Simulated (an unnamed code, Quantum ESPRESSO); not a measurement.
# Band offsets of the BP/GaN(110) superlattice, 5 + 5 layers, a = 4.459 Å, part 2 of 7

Aim: valence and conduction offsets of the BP/GaN(110) superlattice, 5 + 5 layers, a = 4.459 Å from the line-up of mean potentials.

Quantum ESPRESSO 7.5; plane-wave DFT, LDA, GBRV ultrasoft pseudopotentials; cross-check by the unnamed code with PAW datasets.

So far. Step 3 (SCF with pw.x of bulk BP): The run needed 9 iterations to bring the estimated error under 1e-07 Ry.

### Step 4. Bands along a path of bulk BP

A bands run reads the converged density and follows the path given under K_POINTS.

The input, a.bands.in:

```
&control
  prefix = 'a.bands'
  outdir = './out'
  pseudo_dir = './pseudo'
  calculation = 'bands'
/
&system
  ibrav = 0
  nat = 4
  ntyp = 2
  ecutwfc = 40
  ecutrho = 200
  occupations = 'smearing'
  smearing = 'fd'
  degauss = 0.002
  nbnd = 16
/
&electrons
  conv_thr = 1e-07
  mixing_beta = 0.5
  electron_maxstep = 120
/
ATOMIC_SPECIES
  B   10.8100  b_lda_v1.4.uspp.F.UPF
  P   30.9738  p_lda_v1.5.uspp.F.UPF
CELL_PARAMETERS angstrom
  4.45900000000000 0.00000000000000 0.00000000000000
  0.00000000000000 3.15298913731081 0.00000000000000
  0.00000000000000 0.00000000000000 3.15298913731081
ATOMIC_POSITIONS crystal
  B   0.000000000000 0.000000000000 0.000000000000
  P   0.250000000000 0.500000000000 0.000000000000
  B   0.500000000000 0.500000000000 0.500000000000
  P   0.750000000000 0.000000000000 0.500000000000
K_POINTS crystal_b
6
  0.0000000000 0.0000000000 0.0000000000 20
  1.0000000000 0.0000000000 0.0000000000 1
  0.0000000000 0.0000000000 0.0000000000 20
  0.5000000000 0.0000000000 0.5000000000 1
  0.0000000000 0.0000000000 0.0000000000 20
  0.0000000000 0.5000000000 0.5000000000 1
```

Started as:

```sh
$ cp -r out/a.save out/a.bands.save
$ cp out/a.xml out/a.bands.xml
$ OMP_NUM_THREADS=1 mpirun -n 2 pw.x -nk 2 -in a.bands.in > a.bands.out
```

The program printed:

```text
[banner, memory and clock lines left out]
Program PWSCF v.7.5 starts

          URL

     Atomic positions and unit cell read from directory:
     ./out/a.bands.save/

     Found identity + ( -0.5000 -0.5000 -0.5000) symmetry
     This is a supercell, fractional translations are disabled
     Message from routine setup:
     using ibrav=0 with symmetry is DISCOURAGED, use correct ibrav instead

     G-vector sticks info

     bravais-lattice index     =            0
     lattice parameter (alat)  =       8.4263  a.u.
     unit-cell volume          =     299.1431 (a.u.)^3
     number of atoms/cell      =            4
     number of atomic types    =            2
     number of electrons       =        16.00
     number of Kohn-Sham states=           16
     kinetic-energy cutoff     =      40.0000  Ry
     charge density cutoff     =     200.0000  Ry
     Exchange-correlation=  SLA  PZ   NOGX NOGC
                           (   1   1   0   0   0   0   0)

     celldm(1)=   8.426289  celldm(2)=   0.000000  celldm(3)=   0.000000
     celldm(4)=   0.000000  celldm(5)=   0.000000  celldm(6)=   0.000000

     crystal axes: (cart. coord. in units of alat)
               a(1) = (   1.000000   0.000000   0.000000 )
               a(2) = (   0.000000   0.707107   0.000000 )
               a(3) = (   0.000000   0.000000   0.707107 )

     reciprocal axes: (cart. coord. in units 2 pi/alat)
               b(1) = (  1.000000  0.000000  0.000000 )
               b(2) = (  0.000000  1.414214  0.000000 )
               b(3) = (  0.000000  0.000000  1.414214 )

     PseudoPot. # 1 for B  read from file:
     ./pseudo/b_lda_v1.4.uspp.F.UPF
     Pseudo is Ultrasoft + core correction, Zval =  3.0
     Generated by new atomic code, or converted to UPF format
     Using radial grid of  781 points,  4 beta functions with:
                l(1) =   0
                l(2) =   0
                l(3) =   1
                l(4) =   1
     Q(r) pseudized with  8 coefficients,  rinner =    1.100   1.100   1.100

     PseudoPot. # 2 for P  read from file:
     ./pseudo/p_lda_v1.5.uspp.F.UPF
     Pseudo is Ultrasoft + core correction, Zval =  5.0
     Generated by new atomic code, or converted to UPF format
     Using radial grid of  903 points,  6 beta functions with:
                l(1) =   0
                l(2) =   0
                l(3) =   1
                l(4) =   1
                l(5) =   2
                l(6) =   2
     Q(r) pseudized with  8 coefficients,  rinner =    1.300   1.300   1.300
                                                       1.300   1.300

     atomic species   valence    mass     pseudopotential
     B                 3.00    10.81000     B ( 1.00)
     P                 5.00    30.97380     P ( 1.00)

      8 Sym. Ops. (no inversion) found

   Cartesian axes

     site n.     atom                  positions (alat units)
         1        B      tau(   1) = (   0.0000000   0.0000000   0.0000000  )
         2        P      tau(   2) = (   0.2500000   0.3535534   0.0000000  )
         3        B      tau(   3) = (   0.5000000   0.3535534   0.3535534  )
         4        P      tau(   4) = (   0.7500000   0.0000000   0.3535534  )

     number of k points=    63  Fermi-Dirac smearing, width (Ry)=  0.0020
                       cart. coord. in units 2pi/alat
        k(    1) = (   0.0000000   0.0000000   0.0000000), wk =   0.0317460
        k(    2) = (   0.0500000   0.0000000   0.0000000), wk =   0.0317460
        k(    3) = (   0.1000000   0.0000000   0.0000000), wk =   0.0317460
        k(    4) = (   0.1500000   0.0000000   0.0000000), wk =   0.0317460
        k(    5) = (   0.2000000   0.0000000   0.0000000), wk =   0.0317460
        k(    6) = (   0.2500000   0.0000000   0.0000000), wk =   0.0317460
        k(    7) = (   0.3000000   0.0000000   0.0000000), wk =   0.0317460
        k(    8) = (   0.3500000   0.0000000   0.0000000), wk =   0.0317460
        k(    9) = (   0.4000000   0.0000000   0.0000000), wk =   0.0317460
        k(   10) = (   0.4500000   0.0000000   0.0000000), wk =   0.0317460
        k(   11) = (   0.5000000   0.0000000   0.0000000), wk =   0.0317460
        k(   12) = (   0.5500000   0.0000000   0.0000000), wk =   0.0317460
        k(   13) = (   0.6000000   0.0000000   0.0000000), wk =   0.0317460
        k(   14) = (   0.6500000   0.0000000   0.0000000), wk =   0.0317460
        k(   15) = (   0.7000000   0.0000000   0.0000000), wk =   0.0317460
        k(   16) = (   0.7500000   0.0000000   0.0000000), wk =   0.0317460
        k(   17) = (   0.8000000   0.0000000   0.0000000), wk =   0.0317460
        k(   18) = (   0.8500000   0.0000000   0.0000000), wk =   0.0317460
        k(   19) = (   0.9000000   0.0000000   0.0000000), wk =   0.0317460
        k(   20) = (   0.9500000   0.0000000   0.0000000), wk =   0.0317460
        k(   21) = (   1.0000000   0.0000000   0.0000000), wk =   0.0317460
        k(   22) = (   0.0000000   0.0000000   0.0000000), wk =   0.0317460
        k(   23) = (   0.0250000   0.0000000   0.0353553), wk =   0.0317460
        k(   24) = (   0.0500000   0.0000000   0.0707107), wk =   0.0317460
        k(   25) = (   0.0750000   0.0000000   0.1060660), wk =   0.0317460
        k(   26) = (   0.1000000   0.0000000   0.1414214), wk =   0.0317460
        k(   27) = (   0.1250000   0.0000000   0.1767767), wk =   0.0317460
        k(   28) = (   0.1500000   0.0000000   0.2121320), wk =   0.0317460
        k(   29) = (   0.1750000   0.0000000   0.2474874), wk =   0.0317460
        k(   30) = (   0.2000000   0.0000000   0.2828427), wk =   0.0317460
        k(   31) = (   0.2250000   0.0000000   0.3181981), wk =   0.0317460
        k(   32) = (   0.2500000   0.0000000   0.3535534), wk =   0.0317460
        k(   33) = (   0.2750000   0.0000000   0.3889087), wk =   0.0317460
        k(   34) = (   0.3000000   0.0000000   0.4242641), wk =   0.0317460
        k(   35) = (   0.3250000   0.0000000   0.4596194), wk =   0.0317460
        k(   36) = (   0.3500000   0.0000000   0.4949747), wk =   0.0317460
        k(   37) = (   0.3750000   0.0000000   0.5303301), wk =   0.0317460
        k(   38) = (   0.4000000   0.0000000   0.5656854), wk =   0.0317460
        k(   39) = (   0.4250000   0.0000000   0.6010408), wk =   0.0317460
        k(   40) = (   0.4500000   0.0000000   0.6363961), wk =   0.0317460
        k(   41) = (   0.4750000   0.0000000   0.6717514), wk =   0.0317460
        k(   42) = (   0.5000000   0.0000000   0.7071068), wk =   0.0317460
        k(   43) = (   0.0000000   0.0000000   0.0000000), wk =   0.0317460
        k(   44) = (   0.0000000   0.0353553   0.0353553), wk =   0.0317460
        k(   45) = (   0.0000000   0.0707107   0.0707107), wk =   0.0317460
[...]
-5.9462  -1.4249   1.5619   4.8053   5.6050   8.4088   9.4321   9.4322
    11.1991  12.2991  13.6223  13.6223  13.6734  18.3644  21.2182  21.2183

          k = 0.1250 0.0000 0.1768 (  1275 PWs)   bands (ev):

    -5.8410  -1.5767   1.7874   4.5683   5.6957   7.8416   9.2938   9.2938
    11.3103  12.8330  13.7926  13.8118  13.8119  18.5883  20.8368  20.9850

          k = 0.1500 0.0000 0.2121 (  1281 PWs)   bands (ev):

    -5.7129  -1.7256   1.9834   4.3758   5.8053   7.2416   9.1476   9.1476
    11.4427  13.4306  13.8783  14.0062  14.0063  18.8316  20.3213  20.6272

          k = 0.1750 0.0000 0.2475 (  1279 PWs)   bands (ev):

    -5.5622  -1.8667   2.1059   4.2779   5.9330   6.6238   8.9995   8.9996
    11.5963  13.9329  14.0771  14.1912  14.1913  19.0790  19.7676  20.1085

          k = 0.2000 0.0000 0.2828 (  1276 PWs)   bands (ev):

    -5.3892  -1.9968   2.1161   4.3172   5.9986   6.0777   8.8541   8.8541
    11.7709  13.9619  14.3541  14.3542  14.7606  19.1934  19.3161  19.5561

          k = 0.2250 0.0000 0.3182 (  1276 PWs)   bands (ev):

    -5.1947  -2.1139   2.0143   4.4960   5.3735   6.2380   8.7145   8.7145
    11.9654  13.9716  14.4847  14.4847  15.4691  18.6129  18.9883  19.5290

          k = 0.2500 0.0000 0.3536 (  1274 PWs)   bands (ev):

    -4.9792  -2.2172   1.8370   4.7545   4.7790   6.4121   8.5831   8.5832
    12.1783  13.9676  14.5771  14.5772  16.1831  18.0375  18.4285  19.7057

          k = 0.2750 0.0000 0.3889 (  1268 PWs)   bands (ev):

    -4.7440  -2.3064   1.6228   4.1463   5.1272   6.5976   8.4617   8.4618
    12.4075  13.9547  14.6307  14.6307  16.8290  17.4764  17.9509  19.8375

          k = 0.3000 0.0000 0.4243 (  1269 PWs)   bands (ev):

    -4.4904  -2.3816   1.3980   3.5534   5.5131   6.7914   8.3515   8.3515
    12.6497  13.9365  14.6494  14.6495  16.9377  16.9488  18.0093  19.9218

          k = 0.3250 0.0000 0.4596 (  1259 PWs)   bands (ev):

    -4.2206  -2.4433   1.1785   2.9802   5.9180   6.9897   8.2531   8.2532
    12.9006  13.9160  14.6408  14.6409  16.4289  16.5096  18.6230  19.9630

          k = 0.3500 0.0000 0.4950 (  1254 PWs)   bands (ev):

    -3.9377  -2.4925   0.9742   2.4315   6.3272   7.1875   8.1673   8.1673
    13.1537  13.8951  14.6135  14.6136  15.9580  16.0031  19.2667  19.9705

          k = 0.3750 0.0000 0.5303 (  1259 PWs)   bands (ev):

    -3.6468  -2.5304   0.7918   1.9137   6.7268   7.3784   8.0942   8.0943
    13.3991  13.8755  14.5760  14.5761  15.5161  15.5332  19.7795  19.9561

          k = 0.4000 0.0000 0.5657 (  1263 PWs)   bands (ev):

    -3.3558  -2.5584   0.6361   1.4358   7.1013   7.5545   8.0343   8.0344
    13.6216  13.8582  14.5358  14.5358  15.0795  15.1639  19.9305  20.0417

          k = 0.4250 0.0000 0.6010 (  1261 PWs)   bands (ev):

    -3.0782  -2.5779   0.5110   1.0120   7.4317   7.7069   7.9876   7.9877
    13.7947  13.8441  14.4987  14.4987  14.7276  14.8603  19.9025  20.0640

          k = 0.4500 0.0000 0.6364 (  1261 PWs)   bands (ev):

    -2.8361  -2.5906   0.4195   0.6652   7.6953   7.8256   7.9542   7.9543
    13.8337  13.8740  14.4692  14.4692  14.5116  14.6330  19.8783  19.9781

          k = 0.4750 0.0000 0.6718 (  1256 PWs)   bands (ev):

    -2.6637  -2.5976   0.3636   0.4297   7.8674   7.9014   7.9342   7.9342
    13.8274  13.8516  14.4473  14.4503  14.4504  14.4918  19.8622  19.8910

          k = 0.5000 0.0000 0.7071 (  1256 PWs)   bands (ev):

    -2.5998  -2.5998   0.3448   0.3448   7.9275   7.9275   7.9275   7.9276
    13.8252  13.8252  14.4438  14.4438  14.4439  14.4439  19.8566  19.8566

          k = 0.0000 0.0000 0.0000 (  1245 PWs)   bands (ev):

    -6.1341  -1.0296   0.9798   5.4417   5.4417   9.7388   9.7389   9.7389
    10.9433  11.2411  13.1984  13.1985  13.1985  17.9105  21.3816  21.9367

          k = 0.0000 0.0354 0.0354 (  1261 PWs)   bands (ev):

    -6.1184  -1.0225   0.9905   5.3939   5.3948   9.6651   9.6652   9.6885
    11.0204  11.3266  13.1637  13.2892  13.2893  17.9494  21.4346  21.7538

          k = 0.0000 0.0707 0.0707 (  1267 PWs)   bands (ev):

    -6.0713  -1.0019   1.0225   5.2593   5.2637   9.4647   9.4648   9.5403
    11.2428  11.5740  13.0645  13.5409  13.5409  18.0461  21.3095  21.5950

          k = 0.0000 0.1061 0.1061 (  1273 PWs)   bands (ev):

    -5.9930  -0.9691   1.0746   5.0595   5.0716   9.1806   9.1807   9.3029
    11.5889  11.9607  12.9138  13.9098  13.9099  18.1320  20.8120  21.4026

          k = 0.0000 0.1414 0.1414 (  1265 PWs)   bands (ev):

    -5.8836  -0.9265   1.1447   4.8199   4.8466   8.8515   8.8516   8.9879
    12.0327  12.4606  12.7275  14.3568  14.3569  18.0721  20.4681  20.8645

          k = 0.0000 0.1768 0.1768 (  1271 PWs)   bands (ev):

    -5.7431  -0.8774   1.2295   4.5647   4.6139   8.5035   8.5036   8.6078
    12.5198  12.5492  13.0499  14.8548  14.8549  17.7421  20.2414  20.4335

          k = 0.0000 0.2121 0.2121 (  1271 PWs)   bands (ev):

    -5.5720  -0.8261   1.3238   4.3146   4.3948   8.1528   8.1529   8.1745
    12.3023  13.1155  13.7099  15.3867  15.3867  17.1933  19.5694  20.3367

          k = 0.0000 0.2475 0.2475 (  1283 PWs)   bands (ev):

    -5.3705  -0.7778   1.4194   4.0886   4.2061   7.6980   7.8096   7.8097
    12.0842  13.7061  14.4256  15.9411  15.9412  16.5499  18.8855  19.5005

          k = 0.0000 0.2828 0.2828 (  1287 PWs)   bands (ev):

    -5.1391  -0.7380   1.5049   3.9054   4.0611   7.1867   7.4803   7.4804
    11.8723  14.2824  15.1828  15.8867  16.5106  16.5106  18.2369  18.6401

          k = 0.0000 0.3182 0.3182 (  1289 PWs)   bands (ev):

    -4.8783  -0.7117   1.5657   3.7844   3.9698   6.6473   7.1693   7.1694
    11.6719  14.7621  15.2395  15.9563  17.0894  17.0895  17.7117  17.7998

          k = 0.0000 0.3536 0.3536 (  1280 PWs)   bands (ev):

    -4.5887  -0.7025   1.5880   3.7417   3.9387   6.0859   6.8795   6.8796
    11.4873  14.6259  14.9691  16.5109  17.2224  17.4892  17.6733  17.6733

          k = 0.0000 0.3889 0.3889 (  1284 PWs)   bands (ev):

    -4.2712  -0.7117   1.5657   3.7844   3.9698   5.5076   6.6132   6.6133
    11.3217  14.0555  14.7621  15.9563  17.7116  17.7998  18.2583  18.2584

          k = 0.0000 0.4243 0.4243 (  1282 PWs)   bands (ev):

    -3.9271  -0.7380   1.5049   3.9054   4.0611   4.9177   6.3718   6.3719
    11.1779  13.5333  14.2825  15.1828  18.2368  18.6401  18.8407  18.8408

          k = 0.0000 0.4596 0.4596 (  1282 PWs)   bands (ev):

    -3.5578  -0.7778   1.4194   4.0886   4.2060   4.3215   6.1567   6.1568
    11.0583  13.0617  13.7062  14.4257  18.8854  19.4160  19.4161  19.5005

          k = 0.0000 0.4950 0.4950 (  1282 PWs)   bands (ev):

    -3.1658  -0.8261   1.3237   3.7246   4.3146   4.3947   5.9687   5.9688
    10.9648  12.6414  13.1156  13.7100  19.5694  19.9784  19.9784  20.3366

          k = 0.0000 0.5303 0.5303 (  1274 PWs)   bands (ev):

    -2.7543  -0.8773   1.2295   3.1338   4.5647   4.6138   5.8087   5.8088
    10.8990  12.2721  12.5493  13.0499  20.2413  20.5191  20.5191  21.0860

          k = 0.0000 0.5657 0.5657 (  1280 PWs)   bands (ev):

    -2.3295  -0.9264   1.1447   2.5579   4.8199   4.8465   5.6770   5.6771
    10.8623  11.9532  12.0328  12.4606  20.8645  21.0249  21.0250  21.6443

          k = 0.0000 0.6010 0.6010 (  1292 PWs)   bands (ev):

    -1.9022  -0.9691   1.0746   2.0105   5.0595   5.0716   5.5742   5.5743
    10.8550  11.5890  11.6841  11.9608  21.4026  21.4759  21.4759  21.9553

          k = 0.0000 0.6364 0.6364 (  1278 PWs)   bands (ev):

    -1.4962  -1.0019   1.0225   1.5172   5.2593   5.2636   5.5006   5.5007
    10.8760  11.2429  11.4660  11.5740  21.8196  21.8426  21.8426  22.0975

          k = 0.0000 0.6718 0.6718 (  1272 PWs)   bands (ev):

    -1.1674  -1.0225   0.9905   1.1354   5.3939   5.3947   5.4563   5.4564
    10.9167  11.0205  11.3072  11.3266  22.0838  22.0874  22.0874  22.1576

          k = 0.0000 0.7071 0.7071 (  1272 PWs)   bands (ev):

    -1.0295  -1.0295   0.9797   0.9797   5.4416   5.4416   5.4417   5.4417
    10.9434  10.9434  11.2411  11.2411  22.1742  22.1742  22.1743  22.1743

     XML data file, pseudopotentials, collected wavefunctions

```

Numbers from this step:

| Property | Result |
| --- | --- |
| valence top, on the run's zero | 9.739 eV |
| conduction bottom, on the run's zero | 10.85 eV |
| gap by band count | 1.116 eV |

Band numbers count within the set of bands kept for display; the cell holds two formula units, so the X point along 001 folds onto the zone centre. Electronic bands along the path, in eV, zero at the Fermi level, which the smearing puts inside the gap; v1 is the highest filled band, c1 the lowest empty one:

```tsv
point	v4	v3	v2	v1	c1	c2	c3	c4
L	-2.38	-2.38	-2.38	-2.38	3.52	3.52	4.14	4.14
Γ	-4.86	-0.57	-0.57	-0.57	0.64	0.94	2.89	2.89
X	-4.86	-4.86	-4.86	-4.86	0.64	0.64	0.94	0.94
```

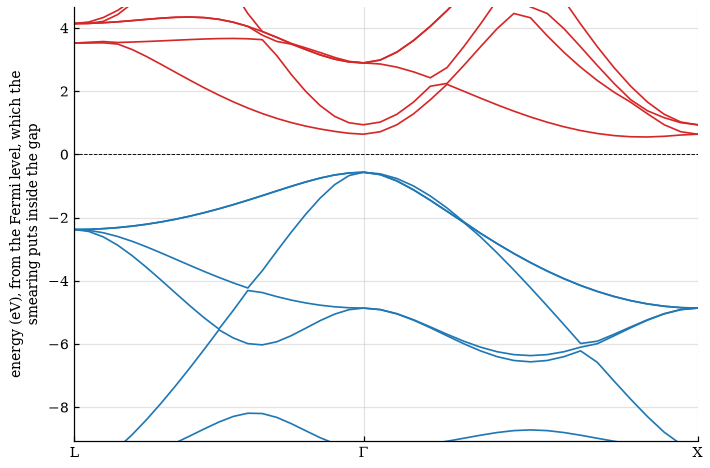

Electronic bands along the path; lines of filled and empty bands in two colours.

### Step 5. Electrostatic potential of bulk BP

plot_num = 11 writes the bare and Hartree potential, whose mean serves as the common reference.

The input, a.pot.in:

```
&inputpp
  prefix = 'a'
  outdir = './out'
  filplot = 'a.pot.dat'
  plot_num = 11
/
```

Started as:

```sh
$ OMP_NUM_THREADS=1 mpirun -n 2 pp.x -in a.pot.in > a.pot.out
```

The program printed:

```text
[banner, memory and clock lines left out]
Program POST-PROC v.7.5 starts

          URL

     ./out/a.save/

     IMPORTANT: XC functional enforced from input :
     Exchange-correlation= PZ
                           (   1   1   0   0   0   0   0)
     Any further DFT definition will be discarded
     Please, verify this is what you really want

     Calling punch_plot, plot_num =  11
     Writing data to file  a.pot.dat
     Message from routine chdens:
     namelist plot not found or invalid, exiting
```

Electrostatic potential energy of an electron; zero at the Fermi level, which the smearing puts inside the gap. Potential energy, planar mean against z:

```tsv
z (Å)	potential energy, planar mean (eV)
0.00	-14.2
0.23	-12.0
0.35	-9.60
0.58	-5.04
0.70	-3.86
0.93	-4.33
1.05	-5.97
1.28	-10.8
1.40	-12.9
1.63	-14.1
1.75	-12.9
1.99	-8.33
2.10	-5.97
2.34	-3.63
2.45	-3.86
2.69	-7.09
2.80	-9.60
3.04	-13.6
```

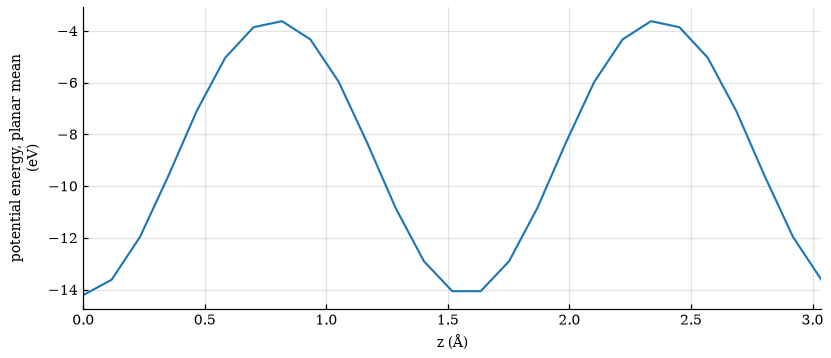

Potential energy, planar mean against z.

### Step 6. Macroscopic average of bulk BP

average.x takes the planar mean and smooths it over a window of one repeat.

The input, a.avg.in:

```
1
a.pot.dat
1.0
40
3
5.9582859434
```

Started as:

```sh
$ OMP_NUM_THREADS=1 average.x < a.avg.in > a.avg.out
```

The program printed:

```text
[banner, memory and clock lines left out]
Program AVERAGE v.7.5 starts

          URL

     Reading header from file  a.pot.dat
     Reading data from file  a.pot.dat
     Output written to file avg.dat

[...]
```

This step gave:

| Quantity | Value |
| --- | --- |
| average.x's running mean over the crystal, on the run's own zero | 1.540 eV |
| mean potential by an exact Fourier window over the crystal, on the run's own zero | 1.540 eV |

Electrostatic potential energy of an electron; zero at the Fermi level, which the smearing puts inside the gap; window 3.1530 Å. Potential energy, running mean against z:

```tsv
z (Å)	potential energy, running mean (eV)
0.00	-8.63
0.25	-8.69
0.50	-8.82
0.75	-8.90
1.00	-8.86
1.25	-8.73
1.50	-8.63
1.75	-8.66
2.00	-8.79
2.25	-8.89
2.50	-8.88
2.75	-8.77
3.00	-8.65
```

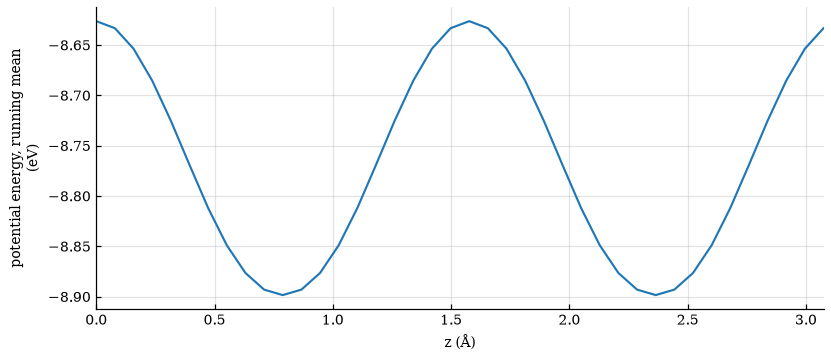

Potential energy, running mean against z.

In a crystal the running mean should be flat; that of average.x keeps a ripple of 0.27 eV. The line-up therefore uses an exact Fourier window on the same potential.

(Part 2 of 7 ends here.)

[Logs are printed without paths, hosts, clocks, repeated set-up lines and the standing remarks that a program may print on its own settings, such as how far it seeks lower states.]

[Hosts, paths, dates, database ids (printed as entryN), source tags and the programs' standing remarks are cut or masked in the printed files.]

[Maps of the electrostatic potential energy from the unnamed code leave out the sawtooth potential of an applied field or a dipole correction, so their vacuum need not be flat; planar profiles and work functions include it.]
